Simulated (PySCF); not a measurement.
**Run report: CHBF4O, excited-state calculation**

The run: excited-state calculation of CHBF4O, SMILES FBOC(F)(F)F. Method and program: TDDFT PBE0/def2-SVPD, vertical, gas phase, core orbitals frozen in the response (PySCF 2.14.0).

The geometry comes from this level: GFN2-xTB.

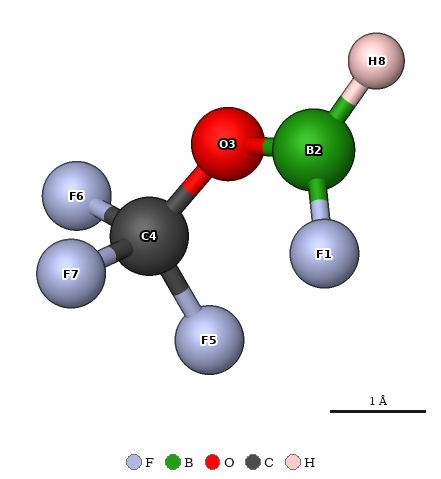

The structure as given in the input (ball-and-stick view, seen at a tilt; atoms are numbered from 1 in the order of the input). Bond lengths as drawn: B–F 1.31 Å, B–H 1.16 Å, B–O 1.35 Å, C–F 1.33 to 1.34 Å and C–O 1.33 Å.

Input file:
```
{"job": {"kind": "uv", "xc": "PBE0", "basis": "def2-SVPD", "nstates": 6, "ntriplets": 2}, "charge": 0, "multiplicity": 1}
F      1.276700    -1.424514     0.416703
B      1.386718    -0.120838     0.359781
O      0.278812     0.657009     0.345097
C     -0.980240     0.230411     0.382347
F     -1.310734    -0.518467    -0.672336
F     -1.806238     1.272745     0.388279
F     -1.260396    -0.490829     1.470062
H      2.424435     0.403896     0.320335
```

The first line tells a small driver script what to run in PySCF; the rest is the geometry in Å.

Machine: 1 CPU thread, shared host.

Run as:
```bash
OMP_NUM_THREADS=1 python <driver script> task.json out
```

What the program printed:
```
coarse grid: 8224 points
cycle   1  E = -537.1001745327  dE =  1.257e+00  |g| = 1.031e+00  |ddm| = 3.665e+00
cycle   2  E = -536.9489717002  dE =  1.512e-01  |g| = 1.449e+00  |ddm| = 2.048e+00
cycle   3  E = -537.2839003840  dE = -3.349e-01  |g| = 5.076e-02  |ddm| = 1.212e+00
cycle   4  E = -537.2840081818  dE = -1.078e-04  |g| = 4.351e-02  |ddm| = 7.707e-02
cycle   5  E = -537.2843211458  dE = -3.130e-04  |g| = 6.999e-03  |ddm| = 3.521e-02
cycle   6  E = -537.2843298389  dE = -8.693e-06  |g| = 1.076e-03  |ddm| = 6.836e-03
final grid: 85416 points
cycle   7  E = -537.3596357358  dE = -4.506e-05  |g| = 6.476e-03  |ddm| = 6.254e-02
cycle   8  E = -537.3596305993  dE =  5.137e-06  |g| = 8.644e-03  |ddm| = 1.236e-02
cycle   9  E = -537.3596429471  dE = -1.235e-05  |g| = 4.406e-04  |ddm| = 7.074e-03
cycle  10  E = -537.3596429710  dE = -2.392e-08  |g| = 3.008e-04  |ddm| = 6.684e-04
cycle  11  E = -537.3596429857  dE = -1.463e-08  |g| = 4.053e-05  |ddm| = 2.263e-04
cycle  12  E = -537.3596429860  dE = -3.113e-10  |g| = 8.867e-06  |ddm| = 6.787e-05
```

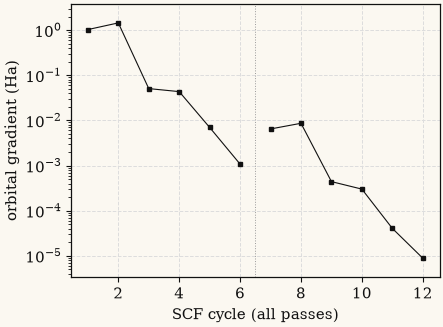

Convergence of the self-consistent field: orbital gradient against the SCF cycle. The dotted line marks the change from a coarse to the final integration grid. The first 6 cycles use a coarse grid, the final grid takes over at cycle 7, and the field converges after 12 cycles in all.

```
converged SCF energy = -537.3596429860

Static polarisability (au): isotropic 33.058, principal 28.906 32.081 38.188

Singlet excitations
state   eV       nm        f      main configurations
  1   8.7221    142.1   0.03488   H->L 0.94
  2   9.2468    134.1   0.00108   H-2->L 0.91
  3   9.7346    127.4   0.12851   H-1->L 0.96
  4  10.3779    119.5   0.00195   H-3->L 0.99
  5  10.6815    116.1   0.00026   H->L+1 0.96
  6  10.8737    114.0   0.00161   H-4->L 0.92

Triplet excitations (Tamm-Dancoff, eV): 7.6140 8.5714
```

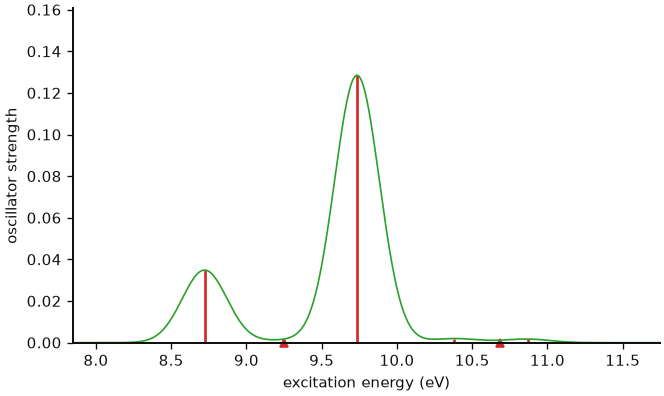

Computed excitations as sticks (degenerate states added up, dark ones marked on the axis), with a Gaussian envelope of 0.35 eV full width at half maximum, scaled to the tallest. Of the 6 states the lowest lies at 8.72 eV (f = 0.035); the strongest line is at 9.73 eV, or 127 nm (f = 0.129).

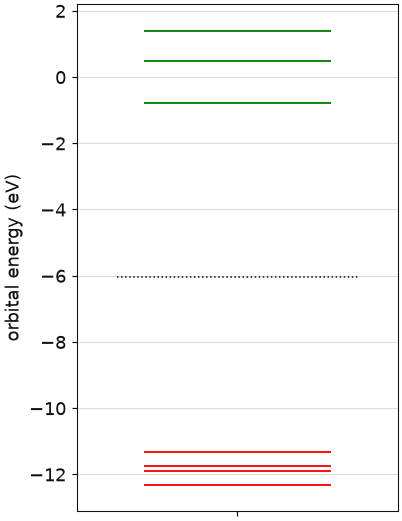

Orbital energies near the frontier; the dotted line parts filled from empty levels, and levels within 0.02 eV of each other stand side by side. Highest filled −11.32 eV, lowest empty −0.78 eV, 10.54 eV apart.

Key numbers:

- outcome: converged
- total energy: −537.359643 hartree
- HOMO: −11.32 eV
- LUMO: −0.78 eV
- dipole moment: 1.53 D
- mean polarisability: 33.06 a.u.
- lowest singlet excitation: 8.72 eV
- wall time: 17 s
- peak memory: 0.7 GiB

Hardware: one thread of Intel Xeon Platinum 8488C. The machine was shared with other jobs.
